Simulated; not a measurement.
# AlH$_{2}$ClF: geometry relaxation

System: AlH$_{2}$ClF, multiplicity 2.
Method: UKS BHLYP-D4/def2-SVP.

The input holds or restrains some coordinates. It belongs to a series of runs on one base structure; here: pulled along the bonds that form and break, towards end B. Figures and captions count atoms from 1; the log counts them from 0 in places.

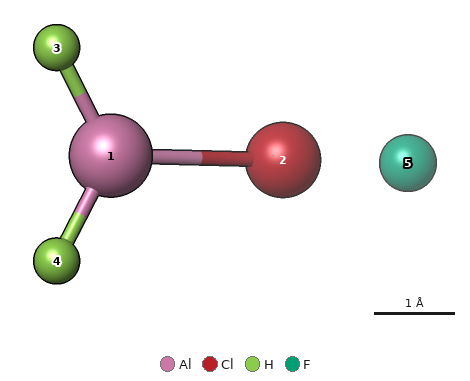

**Figure 1.** The input geometry (ball-and-stick view, seen at a tilt; atoms are numbered from 1 in the order of the input). Sticks mark near contacts. Bond lengths as drawn: Al–Cl 2.48 Å and Al–H 1.56 Å.

Input file:
```yaml
crystal:
  periodic: [false, false, false]
  atoms:
    - { symbol: Al, position_ang: [0.0, 0.0, 0.0] }
    - { symbol: Cl, position_ang: [0.0, 0.0, 2.48] }
    - { symbol: H, position_ang: [1.351, 0.0, -0.78] }
    - { symbol: H, position_ang: [-1.351, 0.0, -0.78] }
    - { symbol: F, position_ang: [0.0, 0.0, 4.28] }
magnetization:
  spin_polarized: true
  initial_magnetization: 1
basis:
  gaussian: { orbitals: def2-SVP }
hamiltonian:
  xc: { name: BHLYP }
  dispersion: d4
relax:
  f_tol: 0.15
  max_steps: 25
  restrain:
    - { distance: [1, 4], at: 1.5, k: 30.0 }
    - { distance: [0, 1], at: 3.43, k: 30.0 }
output:
  orbitals: {}
```

Machine: 1 thread of Arm Neoverse V1, 24 GiB of memory available, shared host.

Run as:
```bash
dft run input.yaml --threads 1 --pin off --max-ram 2048MiB --backend cpu --events-out ev --progress --plain --runs-dir out
```

What the program printed:
```
The last accepted step is kept in [file] (removed where the run ends without a failure and the disk answers)
Engine: dft, aarch64-unknown-linux-gnu
Functional definition: BHLYP
  parameter a = 0.5
  exchange = (1 - a)*b88_x + a*exact_x
  correlation = lyp_c
592 factors; integrals over basis functions are off by at most 4.3e-4 eV
mean field evaluation 1: about -21854.2671 eV, gradient 2.2e1 eV
mean field evaluation 2: about -21852.5786 eV, gradient 3.3e1 eV
mean field evaluation 4: about -21856.5730 eV, gradient 1.4e0 eV
mean field evaluation 8: about -21856.6418 eV, gradient 5.3e-2 eV
mean field evaluation 16: about -21856.6419 eV, gradient 9.0e-5 eV
mean field -21856.64187180 eV, -803.2167738246 hartree, gradient 3.4e-5 eV, S^2 0.768765; 0 other end points of the search recorded, 0 dependent functions left out
the calculation of the forces begins
reference -21856.64201483 eV, -803.2167790809 hartree; 21, 20 occupied and 39, 40 virtual orbitals, 592 factors
relax step   1: F+E_penalty+E_count = -21856.73243202 eV  Δ(F+E_penalty+E_count) = +0.000e0 eV  max|allowed force component| = 5.656e0 eV/Å  E_restraint = 14.88750000 eV  max|allowed force component, restraints' pulls added| = 3.184e1 eV/Å  Δτ_max = 0.0000 Å  (38 SCF iters, accepted)
  distance Cl 1 - F 4 = 1.8000 Å
  distance Al 0 - Cl 1 = 2.4800 Å
these checks for a lower state are left out or cut short: starts, cluster_reference, orbital_swaps, neighbouring_geometries, increment
592 factors; integrals over basis functions are off by at most 3.8e-4 eV
mean field -21855.61410709 eV, -803.1790041681 hartree, gradient 1.3e-5 eV, S^2 0.769931; 0 other end points of the search recorded, 0 dependent functions left out
the calculation of the forces begins
reference -21855.61425448 eV, -803.1790095847 hartree; 21, 20 occupied and 39, 40 virtual orbitals, 592 factors
relax step   2: F+E_penalty+E_count = -21855.70846184 eV  Δ(F+E_penalty+E_count) = +1.024e0 eV  max|allowed force component| = 4.008e0 eV/Å  E_restraint = 5.75740625 eV  max|allowed force component, restraints' pulls added| = 1.927e1 eV/Å  Δτ_max = 0.1937 Å  (43 SCF iters, accepted)
  distance Cl 1 - F 4 = 1.6844 Å
  distance Al 0 - Cl 1 = 2.8385 Å
these checks for a lower state are left out or cut short: starts, cluster_reference, orbital_swaps, neighbouring_geometries, increment
592 factors; integrals over basis functions are off by at most 4.3e-4 eV
mean field evaluation 32: about -21854.7670 eV, gradient 1.8e-1 eV
mean field -21854.76720621 eV, -803.1478811348 hartree, gradient 2.4e-5 eV, S^2 0.753229; 0 other end points of the search recorded, 0 dependent functions left out
the calculation of the forces begins
reference -21854.76735757 eV, -803.1478866974 hartree; 21, 20 occupied and 39, 40 virtual orbitals, 592 factors
relax step   3: F+E_penalty+E_count = -21854.86074719 eV  Δ(F+E_penalty+E_count) = +8.477e-1 eV  max|allowed force component| = 5.258e0 eV/Å  E_restraint = 0.74068484 eV  max|allowed force component, restraints' pulls added| = 4.220e0 eV/Å  Δτ_max = 0.1947 Å  (42 SCF iters, accepted)
  distance Cl 1 - F 4 = 1.5455 Å
  distance Al 0 - Cl 1 = 3.2125 Å
these checks for a lower state are left out or cut short: starts, cluster_reference, orbital_swaps, neighbouring_geometries, increment
592 factors; integrals over basis functions are off by at most 4.2e-4 eV
mean field -21855.11363586 eV, -803.1606121898 hartree, gradient 1.5e-5 eV, S^2 0.753327; 0 other end points of the search recorded, 0 dependent functions left out
the calculation of the forces begins
reference -21855.11378819 eV, -803.1606177879 hartree; 21, 20 occupied and 39, 40 virtual orbitals, 592 factors
relax step   4: F+E_penalty+E_count = -21855.20142659 eV  Δ(F+E_penalty+E_count) = -3.407e-1 eV  max|allowed force component| = 2.822e0 eV/Å  E_restraint = 0.14090048 eV  max|allowed force component, restraints' pulls added| = 8.337e-1 eV/Å  Δτ_max = 0.1948 Å  (39 SCF iters, accepted)
  distance Cl 1 - F 4 = 1.5923 Å
  distance Al 0 - Cl 1 = 3.4004 Å
these checks for a lower state are left out or cut short: starts, cluster_reference, orbital_swaps, neighbouring_geometries, increment
592 factors; integrals over basis functions are off by at most 4.2e-4 eV
mean field -21855.19544025 eV, -803.1636184455 hartree, gradient 1.2e-5 eV, S^2 0.753432; 0 other end points of the search recorded, 0 dependent functions left out
the calculation of the forces begins
reference -21855.19559357 eV, -803.1636240802 hartree; 21, 20 occupied and 39, 40 virtual orbitals, 592 factors
relax step   5: F+E_penalty+E_count = -21855.28183781 eV  Δ(F+E_penalty+E_count) = -8.041e-2 eV  max|allowed force component| = 2.588e0 eV/Å  E_restraint = 0.11437180 eV  max|allowed force component, restraints' pulls added| = 2.342e-1 eV/Å  Δτ_max = 0.1596 Å  (38 SCF iters, accepted)
  distance Cl 1 - F 4 = 1.5873 Å
  distance Al 0 - Cl 1 = 3.4271 Å
these checks for a lower state are left out or cut short: starts, cluster_reference, orbital_swaps, neighbouring_geometries, increment
592 factors; integrals over basis functions are off by at most 4.2e-4 eV
mean field -21855.19008770 eV, -803.1634217431 hartree, gradient 2.5e-5 eV, S^2 0.753302; 0 other end points of the search recorded, 0 dependent functions left out
the calculation of the forces begins
reference -21855.19024107 eV, -803.1634273794 hartree; 21, 20 occupied and 39, 40 virtual orbitals, 592 factors
relax step   6: F+E_penalty+E_count = -21855.27666341 eV  Δ(F+E_penalty+E_count) = +5.174e-3 eV  max|allowed force component| = 2.752e0 eV/Å  E_restraint = 0.10640458 eV  max|allowed force component, restraints' pulls added| = 4.202e-2 eV/Å  Δτ_max = 0.0223 Å  (32 SCF iters, accepted)
  distance Cl 1 - F 4 = 1.5840 Å
  distance Al 0 - Cl 1 = 3.4236 Å
592 factors; integrals over basis functions are off by at most 4.2e-4 eV
mean field evaluation 64: about -21853.7679 eV, gradient 2.1e1 eV
```

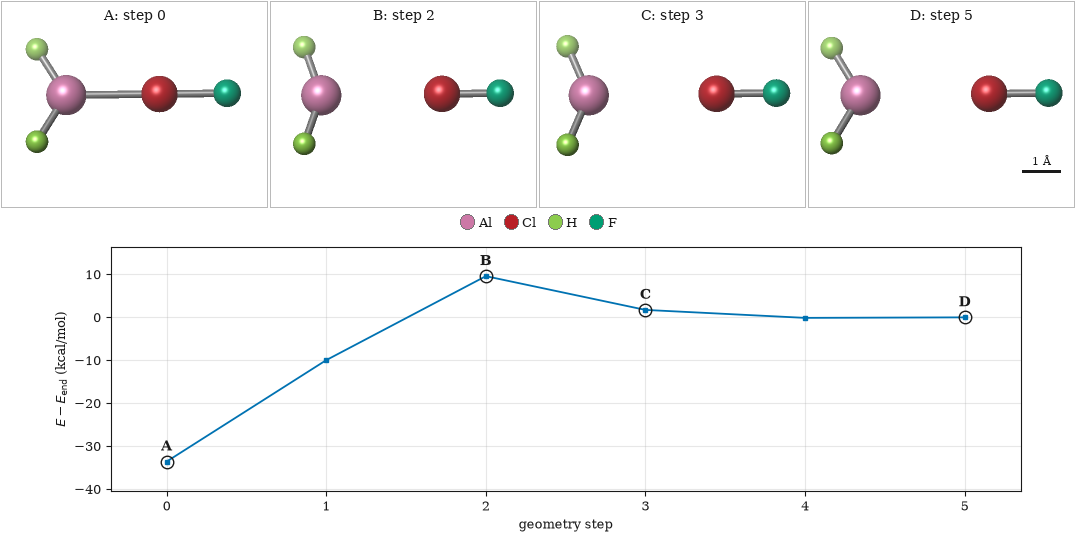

**Figure 2.** Frames of the restrained relaxation (ball-and-stick view, seen at a tilt) above the curves, on which the letters mark them (the first geometry is step 0 here and step 1 in the log).

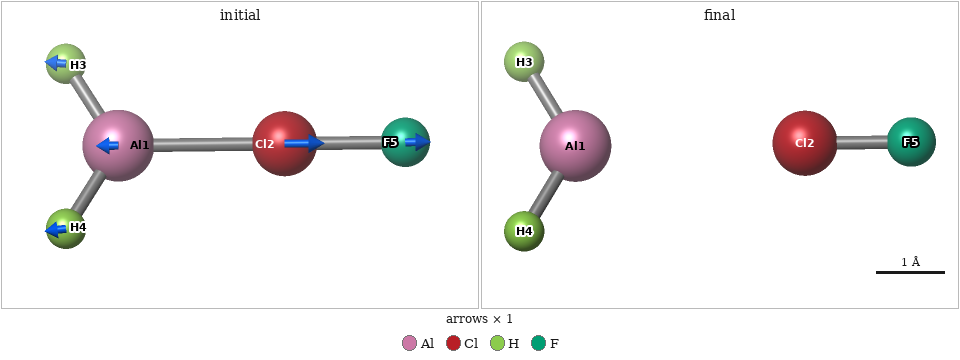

**Figure 3.** Before (left) and after (right) the restrained relaxation, at one scale (ball-and-stick view, seen at a tilt). The blue arrows give the displacements, at true length. Cl2 moves most after the best rigid fit: 0.60 Å. By element the largest moves are Cl 0.60 Å, F 0.39 Å, Al 0.34 Å, H 0.33 Å. Distances before and after: Al1–Cl2 2.480 → 3.424 Å, Cl2–F5 1.800 → 1.584 Å, Al1–H3 1.560 → 1.585 Å. Bonds break: Al1–Cl2 (2.48 → 3.42 Å). Among the angles that change: H3–Al1–H4 120.0° → 122.3°. After 5 geometry steps the energy has risen by 33.6 kcal/mol. Largest force component: 5.7 eV/Å at the start, 2.8 eV/Å at the end. (Atoms are counted from 1 in the order of the input.)

```
mean field -21855.19008770 eV, -803.1634217431 hartree, gradient 2.5e-5 eV, S^2 0.753302; 1 other end points of the search recorded, 0 dependent functions left out
the calculation of the forces begins
reference -21855.19024107 eV, -803.1634273794 hartree; 21, 20 occupied and 39, 40 virtual orbitals, 592 factors
Total energy: -21855.27681678 eV, -803.1666089779 hartree
Atom 0 at     0.000000    -0.000000    -0.340520 Å, force     0.000000    -0.000000     0.220155 eV/Å
Atom 1 at    -0.000000     0.000000     3.083124 Å, force     0.000000     0.000000    -2.752224 eV/Å
Atom 2 at     1.388366    -0.000000    -1.104856 Å, force    -0.015714    -0.000000    -0.006312 eV/Å
Atom 3 at    -1.388366    -0.000000    -1.104856 Å, force     0.015714    -0.000000    -0.006312 eV/Å
Atom 4 at     0.000000    -0.000000     4.667107 Å, force    -0.000000    -0.000000     2.544692 eV/Å
Dipole moment:     0.000000    -0.000000    -0.375770 e Å
```

Trajectory as extended XYZ (Å, eV, eV/Å), 6 frames, from step=1 to step=6:
```
5
Properties=species:S:1:pos:R:3:forces:R:3 step=1 energy=-21856.73243
Al    0.0000    0.0000    0.0000    0.0000   0.0000   1.5641
Cl    0.0000    0.0000    2.4800    0.0000   0.0000  -5.6556
H     1.3510    0.0000   -0.7800    0.1984   0.0000   0.2664
H    -1.3510    0.0000   -0.7800   -0.1984   0.0000   0.2664
F     0.0000    0.0000    4.2800    0.0000   0.0000   3.5588
5
Properties=species:S:1:pos:R:3:forces:R:3 step=2 energy=-21855.70846
Al    0.0000    0.0000   -0.1937    0.0000   0.0000   2.3228
Cl    0.0000    0.0000    2.6449    0.0000   0.0000  -4.0083
H     1.3704    0.0000   -0.7902    1.0880   0.0000  -0.5867
H    -1.3704    0.0000   -0.7902   -1.0880   0.0000  -0.5867
F     0.0000    0.0000    4.3292    0.0000   0.0000   2.8588
5
Properties=species:S:1:pos:R:3:forces:R:3 step=3 energy=-21854.86075
Al    0.0000    0.0000   -0.3730    0.0000   0.0000   2.3054
Cl    0.0000    0.0000    2.8395    0.0000   0.0000  -5.2582
H     1.4132    0.0000   -0.8258    1.2873   0.0000  -1.0290
H    -1.4132    0.0000   -0.8258   -1.2873   0.0000  -1.0290
F     0.0000    0.0000    4.3850    0.0000   0.0000   5.0107
5
Properties=species:S:1:pos:R:3:forces:R:3 step=4 energy=-21855.20143
Al    0.0000    0.0000   -0.4129    0.0000   0.0000   1.3670
Cl    0.0000    0.0000    2.9875    0.0000   0.0000  -2.8221
H     1.4389    0.0000   -0.9772    0.3043   0.0000  -0.5443
H    -1.4389    0.0000   -0.9772   -0.3043   0.0000  -0.5443
F     0.0000    0.0000    4.5798    0.0000   0.0000   2.5437
5
Properties=species:S:1:pos:R:3:forces:R:3 step=5 energy=-21855.28184
Al    0.0000    0.0000   -0.3300    0.0000   0.0000   0.0049
Cl    0.0000    0.0000    3.0971    0.0000   0.0000  -2.5884
H     1.3806    0.0000   -1.1258   -0.0740   0.0000   0.0998
H    -1.3806    0.0000   -1.1258    0.0740   0.0000   0.0998
F     0.0000    0.0000    4.6844    0.0000   0.0000   2.3840
5
Properties=species:S:1:pos:R:3:forces:R:3 step=6 energy=-21855.27666
Al    0.0000    0.0000   -0.3405    0.0000   0.0000   0.2202
Cl    0.0000    0.0000    3.0831    0.0000   0.0000  -2.7522
H     1.3884    0.0000   -1.1049   -0.0157   0.0000  -0.0063
H    -1.3884    0.0000   -1.1049    0.0157   0.0000  -0.0063
F     0.0000    0.0000    4.6671    0.0000   0.0000   2.5447
```

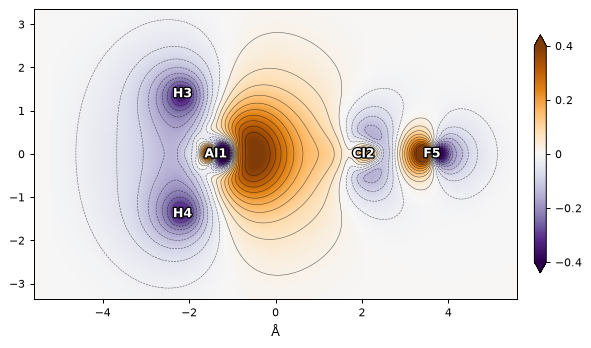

**Figure 4.** One frontier orbital on the molecular plane (values in Å⁻³ᐟ²; the overall sign is arbitrary). The HOMO (α), at −6.79 eV. Its weight (Hirshfeld) is mainly on Al1 (70 %), Cl2 (10 %), H3 (10 %) and H4 (10 %); it is symmetric in the molecular plane (σ or in-plane lone-pair type).

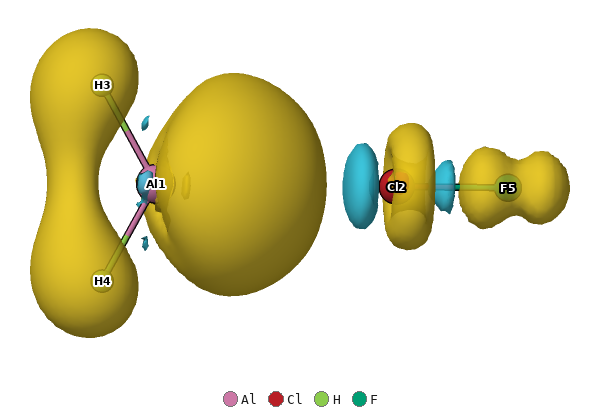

**Figure 5.** Isosurfaces of the spin density at +0.01 (yellow) and −0.01 e/Å³ (cyan), seen face on. The unpaired spin (1 electron) lies mostly on Al1 (about 0.7), Cl2 (about 0.1), H3 (about 0.1) and H4 (about 0.1), in electrons by Hirshfeld's partition.

Summary:

```csv
quantity,value
outcome,converged under the restraints of the input
total energy,−21855.2768 eV
mean-field energy,−21855.1902 eV
⟨S²⟩,0.753
"largest force (length of the vector) at the end, held atoms and coordinates included",2.752 eV/Å
wall time,19 s
peak memory,0.14 GiB
```
